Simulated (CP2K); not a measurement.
# BN2H5 (SMILES NBN) at PM6

Aim: the vertical singlet–triplet gap of BN2H5 at PM6, from 2 runs. 

The results are computed with CP2K 2026.2.

4 further runs of the same task are left out: 4 set aside as unsound or not needed.

## Step 1: The structure to begin with

BN2H5 has 8 atoms, charge 0, and is taken as a singlet. As SMILES, `NBN`. The shape is that of a PBE0-D4/def2-TZVP optimisation.

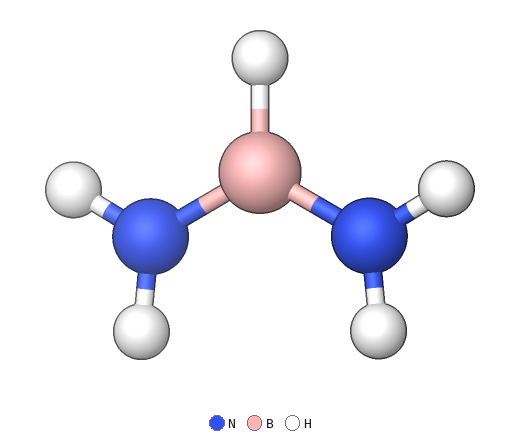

The structure, seen from a chosen angle (nitrogen blue, boron pink, hydrogen white).

## Step 2: The energy at PM6

File molecule.xyz:

```xyz
8

N     -0.971000     0.516500    -0.581100
B      0.194200     0.386600     0.200500
N      0.848200    -0.845200     0.401400
H     -1.426800    -0.244500    -1.053400
H     -1.423900     1.400900    -0.713700
H      0.649700     1.368600     0.718000
H      1.676700    -0.919800     0.960900
H      0.545000    -1.720300     0.011600
```

File job.inp:

```
&GLOBAL
   PROJECT job
   RUN_TYPE ENERGY
   PRINT_LEVEL MEDIUM
&END

&FORCE_EVAL
   METHOD Quickstep
   &DFT
      &QS
         METHOD PM6
         EPS_DEFAULT 1.0E-10
         &SE
            &COULOMB
               CUTOFF [angstrom] 50
               RC_RANGE [angstrom] 0
            &END
            &EXCHANGE
               CUTOFF [angstrom] 50
               RC_RANGE [angstrom] 0
            &END
         &END
      &END
      &POISSON
         PERIODIC NONE
         POISSON_SOLVER ANALYTIC
      &END
      &SCF
         SCF_GUESS ATOMIC
         EPS_SCF 1.0E-06
         MAX_SCF 80
         ADDED_MOS 8
         &DIAGONALIZATION
            ALGORITHM STANDARD
         &END
         &MIXING
            METHOD DIRECT_P_MIXING
            ALPHA 0.4
         &END
      &END
      &PRINT
         &MOMENTS
            PERIODIC F
            REFERENCE COM
            MAX_MOMENT 1
         &END
         &MO ON
            ENERGIES T
            OCCUPATION_NUMBERS T
            NDIGITS 6
            &EACH
               QS_SCF 0
            &END
            ADD_LAST NUMERIC
         &END
         &HIRSHFELD OFF
         &END
      &END
   &END
   &SUBSYS
      &CELL
         ABC 15.1 15.1 14
         PERIODIC NONE
      &END
      &TOPOLOGY
         COORD_FILE_NAME molecule.xyz
         COORD_FILE_FORMAT XYZ
         &CENTER_COORDINATES
         &END
      &END
   &END
&END
```

Launch:

```sh
$ OMP_NUM_THREADS=1 cp2k.psmp -i job.inp > job.out 2>&1
```

Output:

```text
CP2K| version string:                                       CP2K version 2026.2
[...]
 GLOBAL| Method name                                                        CP2K
[...]
 GLOBAL| Run type                                                         ENERGY
[...]
                             - Atoms:                                          8
[...]
                             - Spherical basis functions:                     17
[...]
 Number of electrons:                                                         18
[...]
     1 P_Mix/Diag. 0.40E+00    0.0     0.72190185       -12.5720986258 -1.26E+01
[...]
    15 DIIS/Diag.  0.33E-06    0.0     0.00000096       -17.7967904984 -5.84E-12
  *** SCF run converged in    15 steps ***
  Core-core repulsion energy [eV]:                            870.08974535873733
  Core Hamiltonian energy [eV]:                              -774.62648149079359
  Two-electron integral energy [eV]:                        -1159.47712306933795
  Electronic energy [eV]:                                   -1354.36504302546246
  Total energy [eV]:                                         -484.27529766672524
  Atomic reference energy [eV]:                               482.65594016104802
  Heat of formation [kcal/mol]:                               -37.34327417531463
[...]
 SE_DIPOLE| Moment [Debye]          0.44935287       0.96857068       0.50985890
 SE_DIPOLE| Derivative [a.u.]       0.00000000       0.00000000       0.00000000
 ENERGY| Total FORCE_EVAL ( QS ) energy [hartree]            -17.796790498401801
[...]
```

It took 0.93 s on 1 thread of Intel Xeon Platinum 8488C (Sapphire Rapids), shared host; peak memory 0.2 GiB.

## Step 3: The triplet

molecule.xyz is that of step 2.

File mol.inp:

```
&force_eval
  method Quickstep
  &dft
    charge 0
    multiplicity 3
    uks T
    &qs
      method PM6
      eps_default 1.0E-10
      &se
        &coulomb
          cutoff [angstrom] 50
          rc_range [angstrom] 0
        &end coulomb
        &exchange
          cutoff [angstrom] 50
          rc_range [angstrom] 0
        &end exchange
      &end se
    &end qs
    &poisson
      periodic NONE
      poisson_solver ANALYTIC
    &end poisson
    # SCF settings
    &scf
      scf_guess ATOMIC
      eps_scf 1.0E-06
      max_scf 80
      added_mos 8
      &diagonalization
        algorithm STANDARD
      &end diagonalization
      &mixing
        method DIRECT_P_MIXING
        alpha 0.4
      &end mixing
    &end scf
    # extra output
    &print
      &moments
        periodic F
        reference COM
        max_moment 1
      &end moments
      &mo ON
        energies T
        occupation_numbers T
        ndigits 6
        &each
          qs_scf 0
        &end each
        add_last NUMERIC
      &end mo
      &hirshfeld OFF
      &end hirshfeld
    &end print
  &end dft
  &subsys
    &cell
      abc [angstrom] 15.1 15.1 14
      periodic NONE
    &end cell
    &topology
      coord_file_name molecule.xyz
      coord_file_format XYZ
      &center_coordinates
      &end center_coordinates
    &end topology
  &end subsys
&end force_eval

&global
  project mol
  run_type ENERGY
  print_level MEDIUM
&end global
```

Launch:

```sh
$ OMP_NUM_THREADS=1 cp2k.psmp mol.inp > mol.out
```

Output:

```text
CP2K| version string:                                       CP2K version 2026.2
[...]
 GLOBAL| Method name                                                        CP2K
[...]
 GLOBAL| Run type                                                         ENERGY
[...]
 *** WARNING in qs_environment.F:2210 :: More added MOs requested than     ***
 *** available. The full set of unoccupied MOs will be used. Use           ***
 *** 'ADDED_MOS -1' to always use all available MOs and to get rid of this ***
[...]
                             - Atoms:                                          8
[...]
                             - Spherical basis functions:                     17
[...]
 Number of electrons:                                                         10
[...]
     1 P_Mix/Diag. 0.40E+00    0.0     0.47921643       -12.5720986258 -1.26E+01
[...]
    28 DIIS/Diag.  0.58E-06    0.0     0.00000094       -17.6523507172 -9.11E-12
  *** SCF run converged in    28 steps ***
  Core-core repulsion energy [eV]:                            870.08974535873733
  Core Hamiltonian energy [eV]:                              -744.48188799788147
  Two-electron integral energy [eV]:                        -1211.90549739447124
  Electronic energy [eV]:                                   -1350.43463669511721
  Total energy [eV]:                                         -480.34489133637982
  Atomic reference energy [eV]:                               482.65594016104802
  Heat of formation [kcal/mol]:                                53.29405618559333
[...]
 SE_DIPOLE| Moment [Debye]          0.93590303       2.01651017       1.06210492
 SE_DIPOLE| Derivative [a.u.]       0.00000000       0.00000000       0.00000000
 ENERGY| Total FORCE_EVAL ( QS ) energy [hartree]            -17.652350717203447
[...]
```

Run time: 0.96 s. Hardware: 1 thread of Intel Xeon Platinum 8488C (Sapphire Rapids), shared host; peak memory 0.2 GiB.

## Step 4: Outcome

At PM6:

| quantity | value |
| --- | --- |
| singlet: total energy | -17.79679 Eh |
| singlet: dipole moment | 1.18 D |
| singlet: HOMO energy | -8.98 eV |
| singlet: LUMO energy | 2.38 eV |
| singlet: HOMO–LUMO gap | 11.36 eV |
| singlet: heat of formation | -37.3 kcal/mol |
| triplet: total energy | -17.65235 Eh |
| triplet: dipole moment | 2.46 D |
| triplet: HOMO energy (highest over α and β) | -4.84 eV |
| triplet: LUMO energy (lowest over α and β) | -1.04 eV |
| triplet: heat of formation | 53.3 kcal/mol |
| vertical energy of the triplet above the singlet | 3.930 eV |

In words: At this shape the triplet lies 3.93 eV (91 kcal/mol) above the singlet.
